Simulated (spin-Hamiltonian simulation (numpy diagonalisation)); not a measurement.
# Zeeman diagram of Gd³⁺

Levels of a spin Hamiltonian for Gd³⁺ with the field along y. Spin S = 7/2; g = 1.9946; D = 302 MHz.

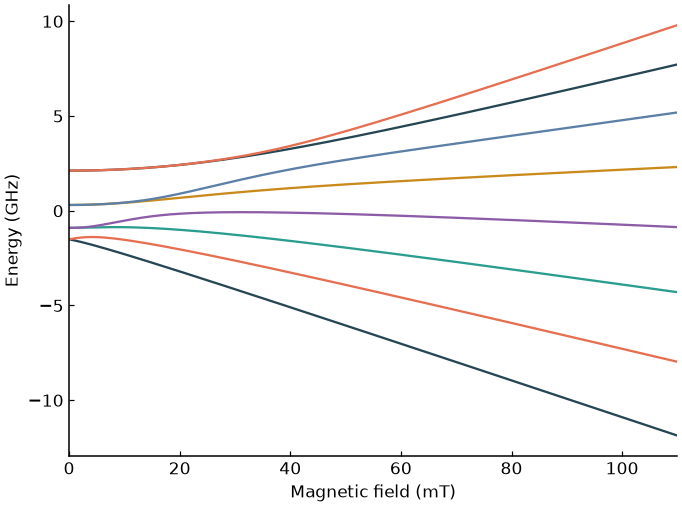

The diagram has 8 levels: 2S + 1 = 8 for the electron spin; the nucleus is left out. At zero field they fall into four groups between 0 and 3620 MHz above the lowest. The splitting is the zero-field splitting of the electron spin. No allowed transition of 9.8 GHz occurs in this range of field. Levels 2 and 3, counted from below, come closest at 3.6 mT, where 504 MHz still part them. Levels 4 and 5, counted from below, come closest at 17.1 mT, where 823 MHz still part them.

Unless a measurement is named, the values are calculated.
